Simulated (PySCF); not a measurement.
**C2H10FNSi2: density, localisation and related maps**

```yaml
atoms:
  - { symbol: C, position_ang: [-0.1899, 0.1075, -1.8960] }
  - { symbol: Si, position_ang: [-0.1559, -0.0850, 0.0100] }
  - { symbol: N, position_ang: [-1.5349, -0.8728, 0.6931] }
  - { symbol: Si, position_ang: [1.7539, -1.1447, 0.7691] }
  - { symbol: C, position_ang: [-0.3484, 1.6986, 0.7185] }
  - { symbol: F, position_ang: [-1.5823, 2.2194, 0.3680] }
  - { symbol: H, position_ang: [-0.2570, -0.8602, -2.3870] }
  - { symbol: H, position_ang: [0.7078, 0.5959, -2.2661] }
  - { symbol: H, position_ang: [-1.0418, 0.6995, -2.2228] }
  - { symbol: H, position_ang: [-2.4098, -0.3726, 0.7412] }
  - { symbol: H, position_ang: [-1.7061, -1.8487, 0.5160] }
  - { symbol: H, position_ang: [1.8583, -2.4975, 0.2113] }
  - { symbol: H, position_ang: [1.8287, -1.2990, 2.2237] }
  - { symbol: H, position_ang: [2.9826, -0.4490, 0.3692] }
  - { symbol: H, position_ang: [-0.3096, 1.7207, 1.8094] }
  - { symbol: H, position_ang: [0.3965, 2.3966, 0.3309] }
```

Geometry: GFN2-xTB.

Computed with PBE0/pcSseg-1, SCF density, gas phase, non-relativistic (PySCF).

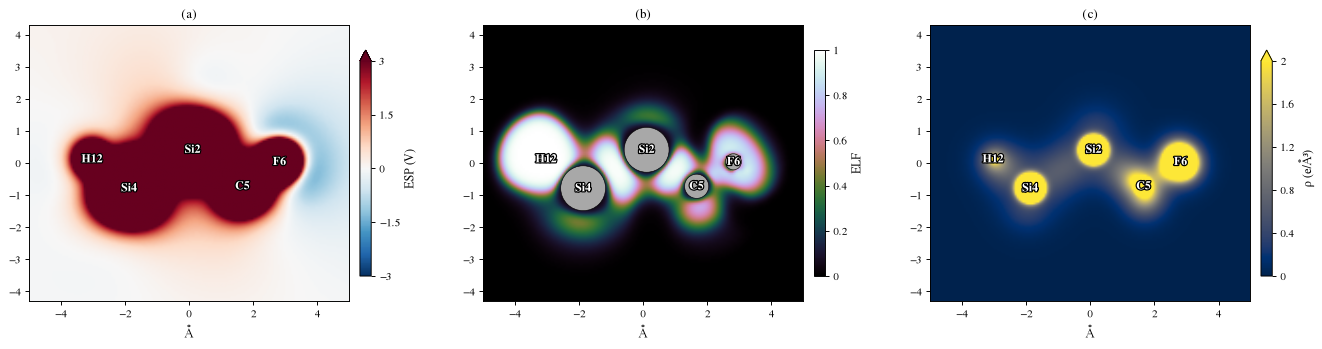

Figure 1. (a) molecular electrostatic potential; (b) electron localisation function; (c) total electron density on the plane of atoms Si2, Si4 and H12. Grey discs cover the atomic cores in the ELF map.

### Interpret the plot.

Atoms in the plane: Si, C, F and H.
C–F (1.38 Å): ρ is about 2 e/Å³ halfway, with its minimum of 1.6 e/Å³ about 0.5 Å from C; the ELF peaks at about 0.85 between the atoms, as expected for a shared but strongly polarised pair.
C–Si (1.93 Å): ρ at the midpoint is about 0.92 e/Å³; the ELF peaks at about 1 between the atoms, as expected for a shared electron pair.
Si–Si (2.31 Å): ρ is about 0.68 e/Å³ halfway; the ELF peaks at about 1 between the atoms, as expected for a covalent bond.
Si–H (1.47 Å): ρ at the midpoint is about 0.78 e/Å³; the ELF climbs to about 1 towards the hydrogen, as it does in any bond to H.
The ELF also peaks beside F6, away from the bonds: lone-pair regions.
In this plane, outside the dense part of the molecule, the potential is most negative (−1.3 V) near F6.

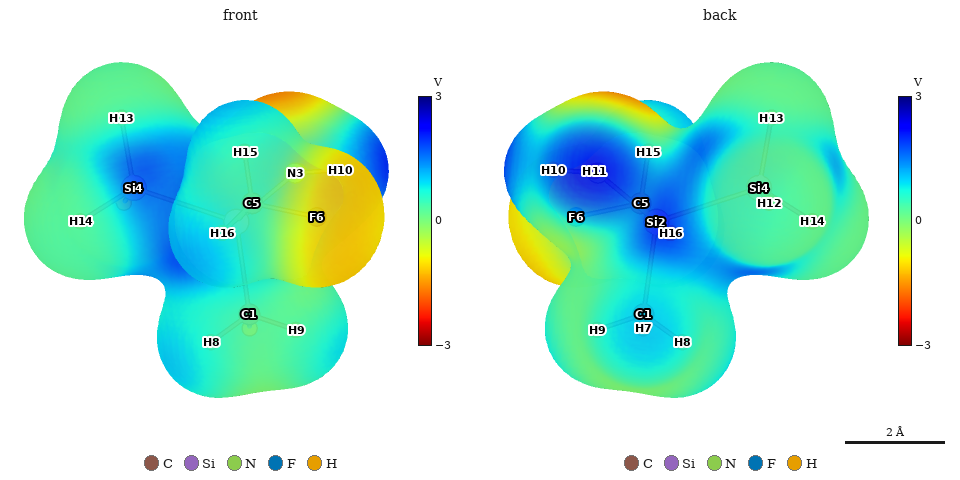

Figure 2. The molecular electrostatic potential painted on the density surface at 0.004 e/bohr³, seen from the front and from behind; the colour scale runs from red (negative) to blue (positive).

### Which sites attract a positive test charge, and which a negative one?

A positive charge is drawn to the negative regions and a negative charge to the positive ones. The most negative region (about −1.5 V) lies over N3, the most positive (about +2.1 V) over H11. N3 is a likely acceptor of a hydrogen bond.

### How polar is the molecule by this calculation?

Its dipole moment is 1.07 D.

Run time: the PBE0/pcSseg-1 NMR shielding run behind this (16 atoms in its input) took 44 s (wall time) on one thread of Arm Neoverse N1, with a peak memory of 0.72 GiB. The host was shared, so the time is rough.
